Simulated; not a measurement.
## A ladder of settings on random rock-salt alloy of CaS and PbS (64 atoms)

Aim: see how far forces, energy, pressure and gap of random rock-salt alloy of CaS and PbS (64 atoms) move when the settings change, and what each change costs. A setting counts as converged where the r.m.s. difference of forces stays under 1 % of the r.m.s. force.

Calculated with an electronic-structure code; Kohn-Sham DFT, PBE, PAW (set soft_2), plane waves.

## Step 1: The starting structure

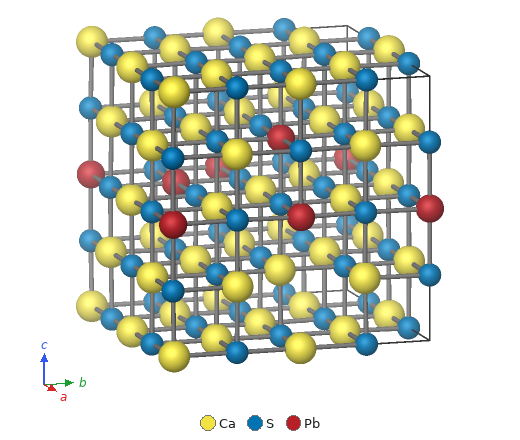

The starting structure, seen slightly off an axis (calcium yellow, sulfur blue, lead red). Some periodic images of atoms are drawn too.

The cell holds 64 atoms: 28 Ca, 32 S and 4 Pb. Its edges and angles: a = 11.442 Å, b = 11.442 Å, c = 11.442 Å, α = 90.0°, β = 90.0°, γ = 90.0°. It derives from CaS (rock-salt) and PbS, repeated 2×2×2. Rock-salt CaS, 2 x 2 x 2 conventional cells, 4 of 32 Ca sites given to Pb at random (x = 0.125), lattice by Vegard's rule (a = 5.721 Å); not relaxed, displaced by a Gaussian of 0.02 Å.

Before any run, some limits are plain. The host structure and its lattice constant were typed by rule, without a check against the phase diagram. Only the Γ point is sampled in the main run, in a cell whose shortest periodic width is 11 Å. The levels lack spin–orbit coupling, which is large for the heavy elements here.

## Step 2: Plane-wave single point

This run is the reference for what follows, at a cutoff of 420 eV.

Contents of input.yaml:

```yaml
crystal:
  lattice:
    - [11.4416, 0.0, 0.0]
    - [0.0, 11.4416, 0.0]
    - [0.0, 0.0, 11.4416]
  atoms:
    - { symbol: Ca, position: [0.00097, 0.0046, 0.00049] }
    - { symbol: S, position: [0.25058, 0.0029, 0.99925] }
    - { symbol: Ca, position: [0.9997, 0.25124, 0.24902] }
    - { symbol: S, position: [0.25232, 0.2483, 0.2474] }
    - { symbol: Ca, position: [0.24917, 0.99898, 0.25243] }
    - { symbol: S, position: [0.99996, 0.99994, 0.24781] }
    - { symbol: Ca, position: [0.24803, 0.24854, 0.00027] }
    - { symbol: S, position: [0.00122, 0.24888, 0.00083] }
    - { symbol: Pb, position: [0.0023, 0.00012, 0.49934] }
    - { symbol: S, position: [0.24719, 0.99747, 0.49755] }
    - { symbol: Ca, position: [0.99839, 0.24932, 0.75013] }
    - { symbol: S, position: [0.24639, 0.24995, 0.74901] }
    - { symbol: Ca, position: [0.25041, 0.00166, 0.74646] }
    - { symbol: S, position: [0.99886, 0.99973, 0.74991] }
    - { symbol: Pb, position: [0.25173, 0.25073, 0.50043] }
    - { symbol: S, position: [0.00104, 0.25008, 0.50123] }
    - { symbol: Ca, position: [0.00042, 0.49682, 0.00131] }
    - { symbol: S, position: [0.24842, 0.50145, 0.99698] }
    - { symbol: Ca, position: [0.99686, 0.74816, 0.25052] }
    - { symbol: S, position: [0.25249, 0.74834, 0.25109] }
    - { symbol: Ca, position: [0.24894, 0.49907, 0.25164] }
    - { symbol: S, position: [0.00389, 0.4995, 0.25181] }
    - { symbol: Ca, position: [0.25043, 0.75165, 0.99923] }
    - { symbol: S, position: [0.99943, 0.75406, 0.00069] }
    - { symbol: Pb, position: [0.99776, 0.49968, 0.49692] }
    - { symbol: S, position: [0.25478, 0.49897, 0.50016] }
    - { symbol: Ca, position: [0.99892, 0.7496, 0.75232] }
    - { symbol: S, position: [0.24687, 0.75099, 0.7495] }
    - { symbol: Ca, position: [0.25066, 0.49862, 0.75006] }
    - { symbol: S, position: [0.99833, 0.49713, 0.74817] }
    - { symbol: Ca, position: [0.25008, 0.75087, 0.49926] }
    - { symbol: S, position: [0.9998, 0.75027, 0.50004] }
    - { symbol: Ca, position: [0.50176, 0.00125, 0.99953] }
    - { symbol: S, position: [0.74804, 0.99877, 0.99983] }
    - { symbol: Ca, position: [0.499, 0.24821, 0.25107] }
    - { symbol: S, position: [0.74997, 0.25117, 0.24881] }
    - { symbol: Ca, position: [0.74787, 0.00061, 0.25099] }
    - { symbol: S, position: [0.50005, 0.00103, 0.24816] }
    - { symbol: Ca, position: [0.7486, 0.2499, 0.00125] }
    - { symbol: S, position: [0.49836, 0.2511, 0.00214] }
    - { symbol: Ca, position: [0.50017, 0.9989, 0.49736] }
    - { symbol: S, position: [0.7515, 0.99783, 0.50092] }
    - { symbol: Ca, position: [0.49894, 0.24863, 0.75128] }
    - { symbol: S, position: [0.75263, 0.25098, 0.75201] }
    - { symbol: Ca, position: [0.7482, 0.00072, 0.75107] }
    - { symbol: S, position: [0.5003, 0.00048, 0.74825] }
    - { symbol: Ca, position: [0.7479, 0.25118, 0.49953] }
    - { symbol: S, position: [0.49783, 0.25045, 0.4988] }
    - { symbol: Ca, position: [0.50132, 0.49788, 0.9986] }
    - { symbol: S, position: [0.75094, 0.4999, 0.00088] }
    - { symbol: Ca, position: [0.50133, 0.75022, 0.25212] }
    - { symbol: S, position: [0.74848, 0.74964, 0.24859] }
    - { symbol: Ca, position: [0.74814, 0.49686, 0.24976] }
    - { symbol: S, position: [0.49613, 0.50338, 0.24812] }
    - { symbol: Ca, position: [0.75378, 0.74827, 0.003] }
    - { symbol: S, position: [0.49885, 0.75059, 0.00219] }
    - { symbol: Ca, position: [0.49972, 0.50084, 0.50089] }
    - { symbol: S, position: [0.75206, 0.49922, 0.49935] }
    - { symbol: Ca, position: [0.50237, 0.74969, 0.74988] }
    - { symbol: S, position: [0.75101, 0.74822, 0.74939] }
    - { symbol: Pb, position: [0.75254, 0.49988, 0.74777] }
    - { symbol: S, position: [0.50095, 0.50061, 0.74787] }
    - { symbol: Ca, position: [0.74893, 0.75227, 0.49997] }
    - { symbol: S, position: [0.50126, 0.7473, 0.50004] }
kpoints:
  mp_grid: { grid: [1, 1, 1] }
hamiltonian:
  xc: pbe
scf:
  occupations: { method: fermi_dirac, width: 0.025 }
output:
  forces: true
  stress: true
  populations: true
  dos:
    method: { smearing: { sigma: 0.08 } }
    de: 0.1
    projected: { site_lists: { Ca: [Ca], Pb: [Pb], S: [S] } }
  eigenvalues: true
  write_density: true
  write_potential: true
  volumetric_format: npy
  elf: true
```

Command:

```bash
> dft run input.yaml --threads 4 --pin off --max-ram 8192MiB --backend cpu --events-out ev --progress --plain --runs-dir out
```

Numbers of over 12 decimals in the logs are rounded to 6 here.

Output:

```text
Engine: dft, aarch64-unknown-linux-gnu
Pseudopotentials: kind: paw
Pseudopotential: Ca, paw, valence charge 10, recommended cutoff 420 eV (normal), Ca.paw
Pseudopotential: S, paw, valence charge 6, recommended cutoff 420 eV (normal), S.paw
Pseudopotential: Pb, paw, valence charge 14, recommended cutoff 420 eV (normal), Pb.paw
[... 5 lines on functional and potentials left out ...]
Crystal: 64 atoms, lattice volume = 1497.822 Å³
Basis set: ecut = 420 eV, 29279 PW (Γ), exchange–correlation on 160×160×160 points (8 copies of the dense FFT grid, shifted against one another)
Bands: 328, of which v1, the nominal top of the filled ones, is band 264 counted from 1 (263 counted from 0)
Symmetry: 1 space group operations
Space group: P1 (ITA 1), of the structure as read, at distance tolerance 1.1e-4 Å
k-points: 1
[... 7 lines on functional and potentials left out ...]
Initial density: superposition of atomic densities (neutral atoms: chi_scale 0, normalization atom), corrected by the library's trained network
Initial wavefunctions: pseudopotential atomic-orbital guess
Functional: x = pbe(κ = 0.804, μ = 0.219515), c = pbe(β = 0.066725)
SCF iter   1: F=—  HF=-127487.096201 eV  |F-HF|=—  |Δ(HF+E_count)|=         —  Δρ=2.28e-3  dr2=1.05e-1  ethr=1.77e-3  ⟨swp⟩=13.0  Hψ=1996  notcnv=0  defer=15
preconditioner: auto → Resta (q_TF=auto, 2.293 Å⁻¹)  ε∞=3.8  [insulator: Δε(μ)=1.703 eV  Ē_g=10.028 eV  σ=0.025 eV  W_gap=1.00  n_scr=304 (ndim 8)  ℏωp=16.7 eV  f_vac=0.000  D(μ)=0.00/eV (n_scr^D=0)  ε∞_Penn≈3.8]
SCF iter   2: F=—  HF=-127487.085352 eV  |F-HF|=—  |Δ(HF+E_count)|=   1.08e-2  Δρ=1.14e-3  dr2=1.96e-2  ethr=1.99e-5  ⟨swp⟩=2.0  Hψ=517  notcnv=0  defer=54
SCF iter   3: F=—  HF=-127487.084161 eV  |F-HF|=—  |Δ(HF+E_count)|=   1.19e-3  Δρ=3.22e-4  dr2=1.75e-3  ethr=3.72e-6  ⟨swp⟩=2.0  Hψ=402  notcnv=0  defer=54
SCF iter   4: F=—  HF=-127487.084279 eV  |F-HF|=—  |Δ(HF+E_count)|=   1.18e-4  Δρ=6.13e-5  dr2=9.03e-5  ethr=3.31e-7  ⟨swp⟩=2.0  Hψ=424  notcnv=0  defer=54
SCF iter   5: F=—  HF=-127487.088637 eV  |F-HF|=—  |Δ(HF+E_count)|=   4.36e-3  Δρ=2.19e-5  dr2=7.08e-6  ethr=1.71e-8  ⟨swp⟩=3.0  Hψ=535  notcnv=0  defer=54
SCF iter   6: F=—  HF=-127487.088641 eV  |F-HF|=—  |Δ(HF+E_count)|=   4.26e-6  Δρ=4.93e-6  dr2=6.71e-7  ethr=1.34e-9  ⟨swp⟩=2.0  Hψ=424  notcnv=0  defer=54
SCF iter   7: F=-127487.088642 eV  HF=-127487.088642 eV  |F-HF|=2.11e-8  |Δ(HF+E_count)|=   7.43e-8  Δρ=1.64e-6  dr2=5.15e-8  ethr=1.89e-11  ⟨swp⟩=28.0  Hψ=3122  notcnv=0
SCF 1 converged in 7 iterations: F = -127487.088642 eV  dr2 = 5.15e-8
  greatest PAW one-centre occupation: 0.995 electrons in one spin orbital (limit 2), on the Ca atom at site 56 (counted from 0), in its partial waves of l = 0
SCF converged after 7 iterations
Free energy (F): -127487.088642 eV
Harris-Foulkes:  -127487.088642 eV  (|F-HF|=2.11e-8)
Internal energy: -127487.088642 eV  (E = F + TS)
E sigma→0 (E₀):  -127487.088642 eV
Fermi energy:    7.878851 eV
--- Per-component energies (eV) ---
  E_band       = -3978.085050
  E_kinetic    = 12408.174065
  E_local      = -28272.374777  (includes V_loc(G=0)·N_el)
  E_nonlocal   = 4080.722332
  E_hartree    = 9640.721261
  E_xc         = -7888.556702
  E_vxc        = -8192.429724  (∫ρ·V_xc dr)
  E_paw        = -84854.772899  (= ΣΔE_a)
  E_vpaw       = -3283.620619  (= ΣTr[D̂ρ^β])
  E_aug_tail   = 0.000086  (compensation charges beyond the density's cutoff)
  E_ewald      = -32601.002007
  E_smearing   = -0.000000  (= −TS)
  E_closure    = 0.000000  (closes the sum)
  Σ components = -127487.088642   (vs F -127487.088642, Δ=0.00e0)
--- Forces (eV/Å), atoms counted from 1 ---
  atom   1  Ca    -0.03335070    -0.25401354    -0.05584965
  atom   2  S      0.03153769    -0.13840561    -0.02091970
  atom   3  Ca     0.07503471    -0.14670754     0.14793267
  atom   4  S     -0.16086653     0.05282344    -0.41886830
  atom   5  Ca    -0.00404343    -0.03839080    -0.25610948
  atom   6  S     -0.03771825     0.05113133    -0.42550858
  atom   7  Ca     0.11016496     0.10896399    -0.02743332
  atom   8  S     -0.17422972     0.14289069     0.00114622
  atom   9  Pb    -0.23363715    -0.04822746     0.00347309
  atom  10  S      0.82780971    -0.45599771     0.09796850
  atom  11  Ca     0.04839003    -0.02672722    -0.06712869
  atom  12  S      0.19967157    -0.03846194     0.61536668
  atom  13  Ca    -0.08293687    -0.12914392     0.19293782
  atom  14  S      0.05475394     0.04761201     0.51351758
[...]
atom  63  Ca     0.15209778    -0.10597804     0.00187281
  atom  64  S     -0.01226171     0.19523876     0.05588981
  max |Σ_I F_I| component: 9.65e-5 eV/Å
--- Stress (GPa, compression-positive) ---
        1.464239       0.002159      -0.013814
        0.002159       2.160953       0.000717
       -0.013814       0.000717       1.419606
  P = ⅓ Tr σ = 1.6816 GPa (16.816 kbar)
--- Band table (eV) ---
  k-point 0: bands = ["-33.3102", "-33.2178", "-33.2025", "-33.1951", [... 312 levels ...], "11.4455", "11.4531", "11.4583", "11.4719", "11.4926", "11.5083", "11.5098", "11.5183", "11.5698", "11.5835", "11.5932", "11.5982"]
--- Löwdin populations: 64 sites ---
  site symbol       q [e]
     0     Ca      8.4488
     1      S      7.3098
     2     Ca      8.4103
[...]
63      S      7.3110
  spilling = 0.014709 (of n_electrons = 528.000000)
```

The job ended after 77 s (4 threads of Arm Neoverse N1, shared host; peak memory 1.7 GiB; 2.5 min of CPU time).

In the SCF lines HF is the Harris–Foulkes energy and dr2 the Hartree energy of the density residual, in eV; the loop may stop once dr2 is under the threshold and the program's other checks hold. Hψ counts applications of the Hamiltonian.

The run gave:

* free energy: -127487.0886 eV
* free energy per atom: -1991.9858 eV/atom
* SCF cycles: 7
* pressure: 1.682 GPa
* r.m.s. force component: 0.2315 eV/Å
* longest force: 1.006 eV/Å
* Fermi energy: 7.879 eV
* gap (highest filled to lowest empty level): 1.604 eV
* spilling of the projection: 0.01471

The r.m.s. force component of 0.23 eV/Å and the pressure of 1.7 GPa set the scale for the differences below.

## Step 3: Norm-conserving potentials (925 eV)

Another set of potentials is tried, to see how much of the result hangs on them. Both sets freeze the same number of core electrons. Besides, the cutoff goes from 420 to 925 eV.

This step: Kohn-Sham DFT, PBE, norm-conserving pseudopotentials, plane waves.

input.yaml, the sections that differ from step 2:

```yaml
hamiltonian:
  xc: pbe
  pseudopotentials: { kind: nc }
output:
  forces: true
  stress: true
  populations: true
  dos:
    method: { smearing: { sigma: 0.15 } }
    de: 0.1
    projected: { site_lists: { Ca: [Ca], Pb: [Pb], S: [S] } }
  eigenvalues: true
# crystal, kpoints, scf: as in step 2
```

Output:

```text
[...]
Crystal: 64 atoms, lattice volume = 1497.822 Å³
Basis set: ecut = 925.187132 eV, 95769 PW (Γ), exchange–correlation on 240×240×240 points (8 copies of the dense FFT grid, shifted against one another)
Bands: 328, of which v1, the nominal top of the filled ones, is band 264 counted from 1 (263 counted from 0)
Symmetry: 1 space group operations
[...]
k-points: 1
[...]
SCF iter   1: F=—  HF=-48277.156574 eV  |F-HF|=—  |Δ(HF+E_count)|=         —  Δρ=6.60e-2  dr2=4.94e2  ethr=3.10e-3  ⟨swp⟩=54.0  Hψ=6442  notcnv=0  defer=33
[...]
SCF iter  12: F=—  HF=-48219.309778 eV  |F-HF|=—  |Δ(HF+E_count)|=   9.46e-8  Δρ=3.22e-6  dr2=1.04e-7  ethr=1.89e-11  ⟨swp⟩=99.0  Hψ=8789  notcnv=0
SCF iter  13: F=-48219.309778 eV  HF=-48219.309778 eV  |F-HF|=4.51e-10  |Δ(HF+E_count)|=   2.93e-8  Δρ=4.77e-7  dr2=3.10e-9  ethr=1.89e-11  ⟨swp⟩=9.0  Hψ=1653  notcnv=0
SCF 1 converged in 13 iterations: F = -48219.309778 eV  dr2 = 3.10e-9
SCF converged after 13 iterations
Free energy (F): -48219.309778 eV
[...]
Internal energy: -48219.309778 eV  (E = F + TS)
E sigma→0 (E₀):  -48219.309778 eV
Fermi energy:    7.975366 eV
[...]
Σ components = -48219.309778   (vs F -48219.309778, Δ=0.00e0)
--- Forces (eV/Å), atoms counted from 1 ---
  atom   1  Ca    -0.03310577    -0.25349343    -0.05566791
  atom   2  S      0.03136238    -0.13801018    -0.02089980
  atom   3  Ca     0.07466190    -0.14645991     0.14679937
  atom   4  S     -0.16057934     0.05273128    -0.42120615
[...]
atom  64  S     -0.01203139     0.19507168     0.05576394
  max |Σ_I F_I| component: 3.07e-5 eV/Å
--- Stress (GPa, compression-positive) ---
        1.416764       0.002159      -0.013862
        0.002159       2.111885       0.000707
       -0.013862       0.000707       1.371629
  P = ⅓ Tr σ = 1.6334 GPa (16.334 kbar)
--- Band table (eV) ---
[...]
--- Löwdin populations: 64 sites ---
  site symbol       q [e]
     0     Ca      8.4582
     1      S      7.3067
     2     Ca      8.4181
[...]
63      S      7.3079
  spilling = 0.014424 (of n_electrons = 528.000000)
```

Elapsed: 7.3 min, on 4 threads; peak memory 4.2 GiB; 19 min of CPU time.

Forces differ from the reference by 0.91 meV/Å r.m.s., 0.39 % of their size; the pressure by -0.048 GPa. It took 7.3 min and 13 cycles; the reference's time can't be set against it, since the two runs asked for unlike analyses.

## Step 4: Cutoff 350 eV

The basis is cut, and this run measures the price in accuracy. It goes from 420 to 350 eV.

This step: Kohn-Sham DFT, PBE, PAW (set soft_2), plane waves.

input.yaml, the sections that differ from step 3:

```yaml
hamiltonian:
  xc: pbe
output:
  forces: true
  stress: true
  populations: true
  dos:
    method: { smearing: { sigma: 0.08 } }
    de: 0.1
    projected: { site_lists: { Ca: [Ca], Pb: [Pb], S: [S] } }
  eigenvalues: true
basis:
  ecutwfc: "350 eV"
# crystal, kpoints, scf: as in step 3
```

Output:

```text
Warning: basis.ecutwfc = 350 eV is below the records' recommended 420 eV, and the density's cutoff is lower with it unless basis.ecutrho_ratio is high enough to keep the records' density cutoff: compare with a run at a higher cutoff
[...]
Crystal: 64 atoms, lattice volume = 1497.822 Å³
Basis set: ecut = 350 eV, 22143 PW (Γ), exchange–correlation on 144×144×144 points (8 copies of the dense FFT grid, shifted against one another)
Bands: 328, of which v1, the nominal top of the filled ones, is band 264 counted from 1 (263 counted from 0)
Symmetry: 1 space group operations
[...]
k-points: 1
[...]
SCF iter   1: F=—  HF=-127487.039105 eV  |F-HF|=—  |Δ(HF+E_count)|=         —  Δρ=2.29e-3  dr2=1.05e-1  ethr=1.77e-3  ⟨swp⟩=15.0  Hψ=2205  notcnv=0  defer=25
[...]
SCF iter   6: F=—  HF=-127487.024083 eV  |F-HF|=—  |Δ(HF+E_count)|=   4.92e-6  Δρ=6.62e-6  dr2=1.23e-6  ethr=1.67e-9  ⟨swp⟩=2.0  Hψ=424  notcnv=0  defer=53
SCF iter   7: F=-127487.024083 eV  HF=-127487.024083 eV  |F-HF|=3.86e-8  |Δ(HF+E_count)|=   4.17e-8  Δρ=1.94e-6  dr2=6.38e-8  ethr=1.89e-11  ⟨swp⟩=19.0  Hψ=2282  notcnv=0
SCF 1 converged in 7 iterations: F = -127487.024083 eV  dr2 = 6.38e-8
[...]
SCF converged after 7 iterations
Free energy (F): -127487.024083 eV
[...]
Internal energy: -127487.024083 eV  (E = F + TS)
E sigma→0 (E₀):  -127487.024083 eV
Fermi energy:    7.879466 eV
[...]
Σ components = -127487.024083   (vs F -127487.024083, Δ=0.00e0)
--- Forces (eV/Å), atoms counted from 1 ---
  atom   1  Ca    -0.03340476    -0.25402941    -0.05593068
  atom   2  S      0.03153849    -0.13851563    -0.02088427
  atom   3  Ca     0.07508388    -0.14676751     0.14789081
  atom   4  S     -0.16099340     0.05285646    -0.41895344
[...]
atom  64  S     -0.01233744     0.19537097     0.05590465
  max |Σ_I F_I| component: 5.82e-5 eV/Å
--- Stress (GPa, compression-positive) ---
        1.465104       0.002178      -0.013845
        0.002178       2.161721       0.000710
       -0.013845       0.000710       1.420474
  P = ⅓ Tr σ = 1.6824 GPa (16.824 kbar)
--- Band table (eV) ---
[...]
--- Löwdin populations: 64 sites ---
  site symbol       q [e]
     0     Ca      8.4487
     1      S      7.3099
     2     Ca      8.4102
[...]
63      S      7.3112
  spilling = 0.014705 (of n_electrons = 528.000000)
```

Wall time 50 s (4 threads); peak memory 1.3 GiB; 1.8 min of CPU time.

The program notes that the cutoff lies under the one recommended for these potentials.

Forces differ from the reference by 0.092 meV/Å r.m.s., 0.040 % of their size, well within a tolerance of 1 %; the energy by +1.0 meV/atom.

(Continued in part 2 of 3.)

[Logs are printed without paths, hosts, clocks, repeated set-up lines and the standing remarks that a program may print on its own settings, such as how far it seeks lower states.]

[Hosts, paths, dates, database ids (printed as entryN), source tags and the programs' standing remarks are cut or masked in the printed files.]
